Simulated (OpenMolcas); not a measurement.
**Excited-state calculation of SF2 (part 1 of 2)**

System: SF2 (sulfur difluoride).
Method: CASSCF/ANO-RCC-VDZ, DKH2, PCM solvent tetrahydrofuran (OpenMolcas 26.06).

The geometry comes from this level: PBE0-D4/def2-TZVP.

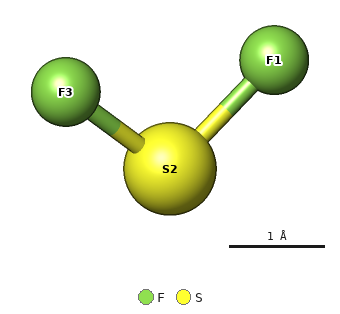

The structure (ball-and-stick view, seen at an oblique angle; atoms are numbered from 1 in the order of the input). Bond lengths as drawn: F–S 1.59 Å.

**Results in brief**

```tsv
quantity	value
outcome	converged
total energy	−597.590279 hartree
CASSCF energy	−597.590279 hartree
basis functions	31
hardware	1 thread of Intel Xeon (Granite Rapids), 64 GiB of memory available, shared host
wall time	6.9 s
peak memory	0.083 GiB
```

**Input file**
```
* F2S CASSCF

&GATEWAY
 Coord = mol.xyz
 Basis = ANO-RCC-VDZ
 Group = NoSym
 RICD
 RF-Input
 PCM-Model
 Solvent=tetrahydrofuran
 End of RF-Input

&SEWARD

&RASSCF
 FileOrb = $CurrDir/step2.RasOrb
 Spin = 1
 Nactel = 6 0 0
 Inactive = 14
 Ras2 = 5
 CIRoot = 5 5 1
 OrbListing = Few
 OrbAppear = Compact
 RFRoot = 1
```

**File mol.xyz**
```
3

F      0.440140     1.116450     0.365400
S     -0.601990     0.126530    -0.315250
F      0.161840    -1.242970    -0.050150
```

Command:
```bash
export MOLCAS_MEM=1860
pymolcas step4.input > step4.log
```

**Output**
```
--- Start Module: gateway ---

                                              &GATEWAY

                       available to each process: 1.9 GB of memory, 1 thread

++    Symmetry information:
      ---------------------

                    Character Table for C1

                             E
                    a        1  x, y, xy, Rz, z, xz, Ry, yz, Rx, I
--

++    Basis set information:
      ----------------------

      Basis set label: F.ANO-RCC...3S2P.

      Electronic valence basis set:
      ------------------
      Associated Effective Charge   9.000000 au
      Associated Actual Charge      9.000000 au
      Nuclear Model: Point charge

      Shell  nPrim  nBasis  Cartesian Spherical Contaminant
         s      14       3        X
         p       9       2        X

      Basis set label: S.ANO-RCC...4S3P.

      Electronic valence basis set:
      ------------------
      Associated Effective Charge  16.000000 au
      Associated Actual Charge     16.000000 au
      Nuclear Model: Point charge

      Shell  nPrim  nBasis  Cartesian Spherical Contaminant
         s      17       4        X
         p      12       3        X

      Basis set label: F.ANO-RCC...3S2P.

      Electronic valence basis set:
      ------------------
      Associated Effective Charge   9.000000 au
      Associated Actual Charge      9.000000 au
      Nuclear Model: Point charge

      Shell  nPrim  nBasis  Cartesian Spherical Contaminant
         s      14       3        X
         p       9       2        X
--

++    Molecular structure info:
      -------------------------

                    ************************************************
                    **** Cartesian Coordinates / bohr, angstrom ****
                    ************************************************

     Center  Label                x              y              z                     x              y              z
        1      F1               0.831744       2.109785       0.690506              0.440140       1.116450       0.365400
        2      S2              -1.137596       0.239107      -0.595736             -0.601990       0.126530      -0.315250
        3      F3               0.305833      -2.348873      -0.094770              0.161840      -1.242970      -0.050150

                    ***************************************
                    *    InterNuclear Distances / bohr    *
                    ***************************************

               1 F1            2 S2            3 F3
    1 F1       0.000000
    2 S2       3.005354        0.000000
    3 F3       4.557726        3.005345        0.000000

                    *******************************************
                    *    InterNuclear Distances / angstrom    *
                    *******************************************

               1 F1            2 S2            3 F3
    1 F1       0.000000
    2 S2       1.590365        0.000000
    3 F3       2.411845        1.590360        0.000000
--

            Nuclear Potential Energy            113.60114102 au

--- Stop Module: gateway /rc=_RC_ALL_IS_WELL_ ---

--- Start Module: seward ---

                                              &SEWARD

                       available to each process: 1.9 GB of memory, 1 thread

               SEWARD will generate:
                  Multipole Moment integrals up to order  2
                  Kinetic Energy integrals
                  Nuclear Attraction integrals (point charge)
                  One-Electron Hamiltonian integrals
                  Velocity integrals
                  Relativistic Douglas-Kroll-Hess integrals:
                    - Parametrization         : EXP
                    - DKH order of Hamiltonian: 2
                    - DKH order of Properties : 0
                         - multipole moment operators
                         - electric potential operators
                         - contact operators
                  Reaction Field integrals (PCM)
                  Orbital angular momentum around ( -0.2109   0.0443  -0.1105 )
                  Velocity quadrupole around ( -0.2109   0.0443  -0.1105 )
                  Atomic mean-field integrals
                  RI decomposed two-electron repulsion integrals stored Cholesky style
                   - acCD auxiliary basis
                   - CD Threshold:   1.00E-04

                   Integrals are discarded if absolute value <: 1.00E-14
                   Integral cutoff threshold is set to       <: 1.00E-16

            Nuclear Potential Energy            113.60114102 au

      Basis set specifications :
      Symmetry species         a
      Basis functions           31

--- Stop Module: seward /rc=_RC_ALL_IS_WELL_ ---

--- Start Module: rasscf ---

                                              &RASSCF

                       available to each process: 1.9 GB of memory, 1 thread

      Header of the ONEINT file:
      --------------------------

      OrdInt status: non-squared

      Cartesian coordinates in angstrom:
      -----------------------------------------------------
      No.  Label        X            Y            Z
      -----------------------------------------------------
       1   F1         0.44014000   1.11645000   0.36540000
       2   S2        -0.60199000   0.12653000  -0.31525000
       3   F3         0.16184000  -1.24297000  -0.05015000
      -----------------------------------------------------
      Nuclear repulsion energy =  113.60114102

++    Wave function specifications:
      -----------------------------

      Number of closed shell electrons          28
      Number of electrons in active shells       6
      Max number of holes in RAS1 space          0
      Max nr of electrons in RAS3 space          0
      Number of inactive orbitals               14
      Number of active orbitals                  5
      Number of secondary orbitals              12
      Spin quantum number                      0.0
      State symmetry                             1
--

++    Orbital specifications:
      -----------------------

      Symmetry species                           1
                                                 a
      Frozen orbitals                            0
      Inactive orbitals                         14
      Active orbitals                            5
      RAS1 orbitals                              0
      RAS2 orbitals                              5
      RAS3 orbitals                              0
      Secondary orbitals                        12
      Deleted orbitals                           0
      Number of basis functions                 31
--

++    CI expansion specifications:
      ----------------------------

      Number of CSFs                            50
      Number of spin combinations               55
      Number of determinants                   100
      Number of root(s) required                 5
      Root chosen for geometry opt.              5
      CI roots used                              1     2     3     4     5
      weights                                0.200 0.200 0.200 0.200 0.200
      highest root included in the CI            5
      max. size of the explicit Hamiltonian     50
--

++    Optimization specifications:
      ----------------------------

      RASSCF algorithm: LK RI/DF
      Maximum number of macro iterations       200
      Maximum number of SX iterations          100
      Threshold for RASSCF energy            1.000E-08
      Threshold for max MO rotation          1.000E-01
      Threshold for max BLB element          1.000E-04
      Level shift parameter                  5.000E-01
      Make Quasi-Newton update

      Polarizable Continuum Model (PCM) activated
      Solvent: tetrahydrofuran
      Version: Dielectric
      Average area for surface element on the cavity boundary: 0.4000 angstrom^2
      Minimum radius for added spheres: 0.2000 angstrom
      Calculation type: equilibrium

      Reaction field from state:            1
--

      The MO-coefficients are taken from the file:
      step2.RasOrb
      Title: RASSCF average (pseudo-natural) orbitals

      Total molecular charge    0.00

      ************************************************************************************************************************
      *                                            Wave function control section                                             *
      ************************************************************************************************************************

                                         RASSCF iterations: Energy and convergence statistics
                                         ----------------------------------------------------

          iter iter root      energy       change     param      element    value   shift minimum  type update hh:mm:ss
 Nr of preliminary CI iterations:   1
        1   1    5    0  -597.34015774    0.00E+00  -7.93E-03   16  28 1  4.66E-03*  0.06   0.00    SX    NO    0:00:00
        2   1    5    0  -597.34032187   -1.64E-04*  5.67E-03   14  25 1  2.65E-03*  0.06   0.00    SX    NO    0:00:00
        3   1    5    0  -597.34037140   -4.95E-05*  4.19E-03   10  19 1 -7.96E-04*  0.06   0.00    SX    NO    0:00:00
        4   1    5    0  -597.34038489   -1.35E-05*  2.54E-03   14  25 1  8.85E-04*  0.06   0.00    SX    NO    0:00:00
        5   1    4    0  -597.34039005   -5.16E-06*  3.62E-03   10  16 1 -2.78E-04*  0.06   1.12    QN   YES    0:00:00
        6   1    4    0  -597.34039400   -3.95E-06*  1.12E-03   11  19 1 -1.24E-04*  0.06   1.04    QN   YES    0:00:00
        7   1    4    0  -597.34039462   -6.20E-07* -6.36E-04   11  19 1 -7.15E-05   0.06   1.02    QN   YES    0:00:00
        8   1    4    0  -597.34039473   -1.16E-07* -6.92E-04   11  19 1 -3.42E-05   0.06   1.05    QN   YES    0:00:00
        9   1    4    0  -597.34039471    2.84E-08* -4.27E-04   10  16 1  1.22E-05   0.06   0.12    LS   YES    0:00:00
       10   1    4    0  -597.34039477   -6.21E-08* -6.72E-04   11  19 1 -2.27E-05   0.06   0.97    QN   YES    0:00:00
       11   1    3    0  -597.34039468    8.72E-08* -4.49E-04   10  23 1 -1.38E-05   0.06   0.04    LS   YES    0:00:00
       12   1    4    0  -597.34039473   -5.26E-08* -4.79E-04   11  24 1  1.83E-05   0.06   0.97    QN   YES    0:00:00
       13   1    3    0  -597.34039469    4.21E-08* -3.19E-04   11  24 1  6.28E-06   0.06   0.05    LS   YES    0:00:00
       14   1    4    0  -597.34039472   -3.40E-08*  3.45E-04   13  24 1  1.83E-05   0.06   0.97    QN   YES    0:00:00
       15   1    3    0  -597.34039469    3.08E-08*  2.32E-04   13  24 1  3.59E-06   0.06   0.04    LS   YES    0:00:00
       16   1    4    0  -597.34039472   -2.44E-08*  2.26E-04   13  24 1  1.79E-05   0.06   0.98    QN   YES    0:00:00
       17   1    3    0  -597.34039470    1.97E-08*  1.54E-04   13  24 1  1.88E-06   0.06   0.03    LS   YES    0:00:00
       18   1    3    0  -597.34039471   -1.58E-08*  1.61E-04   13  24 1  1.77E-05   0.06   0.98    QN   YES    0:00:00
       19   1    3    0  -597.34039470    1.41E-08*  1.10E-04   13  24 1  3.02E-06   0.06   0.02    LS   YES    0:00:00
       20   1    3    0  -597.34039471   -1.13E-08*  1.03E-04   13  24 1  1.73E-05   0.06   0.98    QN   YES    0:00:00
       21   1    3    0  -597.34039470    8.67E-09  -1.05E-05   13  24 1  2.19E-06   0.06   0.02    QN   YES    0:00:00
      Convergence after 21 iterations
       22   1    3    0  -597.34039471   -2.15E-09  -1.05E-05   13  24 1  8.34E-06   0.06   0.02    QN   YES    0:00:00

      ************************************************************************************************************************
                                                      Wave function printout:
                       occupation of active orbitals, and spin coupling of open shells (u,d: Spin up or down)
      ************************************************************************************************************************

      Note: transformation to natural orbitals
      has been made, which may change the order of the CSFs.

      printout of CI-coefficients larger than  0.05 for root  1
      energy=    -597.590279
      conf/sym  11111     Coeff  Weight
             1  22200  -0.98054 0.96146
            23  20220   0.08019 0.00643
            26  20202   0.07122 0.00507
            30  ud2ud  -0.11702 0.01369
            38  02202   0.07213 0.00520

      printout of CI-coefficients larger than  0.05 for root  2
      energy=    -597.401274
      conf/sym  11111     Coeff  Weight
             2  22ud0  -0.98590 0.97201
            10  2udud  -0.05176 0.00268
            11  2uudd   0.05594 0.00313
            21  u2d02   0.07265 0.00528
            27  20ud2   0.07226 0.00522
            31  udu2d  -0.07963 0.00634
            39  02ud2   0.07110 0.00506

      printout of CI-coefficients larger than  0.05 for root  3
      energy=    -597.359914
      conf/sym  11111     Coeff  Weight
             4  22u0d  -0.97912 0.95867
             8  2ud20  -0.08331 0.00694
            18  u2dud   0.12907 0.01666
            25  20u2d  -0.08242 0.00679
            33  udud2   0.07293 0.00532
            37  02u2d  -0.05271 0.00278

      printout of CI-coefficients larger than  0.05 for root  4
      energy=    -597.186881
      conf/sym  11111     Coeff  Weight
             3  22020   0.91365 0.83476
             6  22002  -0.29427 0.08660
             9  2u20d  -0.12995 0.01689
            15  u22d0  -0.16168 0.02614
            22  u20d2  -0.12260 0.01503
            23  20220  -0.10820 0.01171
            40  02022  -0.05434 0.00295

      printout of CI-coefficients larger than  0.05 for root  5
      energy=    -597.163626
      conf/sym  11111     Coeff  Weight
             5  220ud  -0.15127 0.02288
             7  2u2d0   0.87916 0.77293
            17  u220d   0.34883 0.12168
            24  202ud   0.08931 0.00798
            29  ud220   0.17600 0.03098
            32  ud202  -0.15925 0.02536
            36  022ud  -0.10298 0.01060
            48  0u2d2  -0.06974 0.00486

      Natural orbitals and occupation numbers for root  1
      sym 1:   1.971270   1.962112   1.994478   0.033707   0.038433

      Natural orbitals and occupation numbers for root  2
      sym 1:   1.978377   1.977393   1.000000   1.000957   0.043272

      Natural orbitals and occupation numbers for root  3
      sym 1:   1.972576   1.975300   1.000000   0.054891   0.997233

      Natural orbitals and occupation numbers for root  4
      sym 1:   1.966438   1.954618   0.117264   1.728523   0.233157

      Natural orbitals and occupation numbers for root  5
      sym 1:   1.802893   1.147089   1.949098   0.872080   0.228839

      ************************************************************************************************************************
      *                                                    Final results                                                     *
      ************************************************************************************************************************

++    Final optimization conditions:
      ------------------------------

      Average CI energy                            -597.34039471
      RASSCF energy for state  5                   -597.16362591
      Super-CI energy                                -0.00000000
      RASSCF energy change                           -0.00000000
      Max change in MO coefficients               8.932E-06
      Max non-diagonal density matrix element    -1.048E-05
      Maximum BLB matrix element                  8.344E-06
      (orbital pair  13,  24 in symmetry   1)
      Norm of electronic gradient            4.740E-01
--

      Final state energy(ies):
      ------------------------

::    RASSCF root number  1 Total energy:   -597.59027916
::    RASSCF root number  2 Total energy:   -597.40127361
::    RASSCF root number  3 Total energy:   -597.35991352
::    RASSCF root number  4 Total energy:   -597.18688133
::    RASSCF root number  5 Total energy:   -597.16362591

++    Molecular orbitals:
      -------------------

      Pseudonatural active orbitals and approximate occupation numbers

      MOLECULAR ORBITALS FOR SYMMETRY SPECIES 1: a

      INDEX  ENERGY  OCCUPATION COEFFICIENTS ...
          1  -92.4210    2.0000
                10 S2     1s     ( 1.0000)
          2  -26.3552    2.0000
                23 F3     1s     ( 0.9988)
          3  -26.3551    2.0000
                 1 F1     1s     ( 0.9988)
          4   -9.1867    2.0000
                11 S2     2s     ( 1.0001)
          5   -6.8150    2.0000
                14 S2     2px    ( 0.1144)  17 S2     2py    ( 0.9784)  20 S2     2pz    ( 0.1718)
          6   -6.8139    2.0000
                14 S2     2px    ( 0.8709)  17 S2     2py    (-0.1819)  20 S2     2pz    ( 0.4562)
          7   -6.8109    2.0000
                14 S2     2px    (-0.4777)  20 S2     2pz    ( 0.8731)
          8   -1.6977    2.0000
                 2 F1     2s     ( 0.6371)  12 S2     3s     ( 0.2057)  24 F3     2s     ( 0.6382)
          9   -1.6252    2.0000
                 2 F1     2s     (-0.7090)  24 F3     2s     ( 0.7080)
         10   -1.0092    2.0000
                 2 F1     2s     ( 0.3422)   4 F1     2px    ( 0.1621)   6 F1     2py    ( 0.1689)   8 F1     2pz    ( 0.1075)
                12 S2     3s     (-0.8271)  24 F3     2s     ( 0.3420)  26 F3     2px    ( 0.1152)  28 F3     2py    (-0.2268)
```
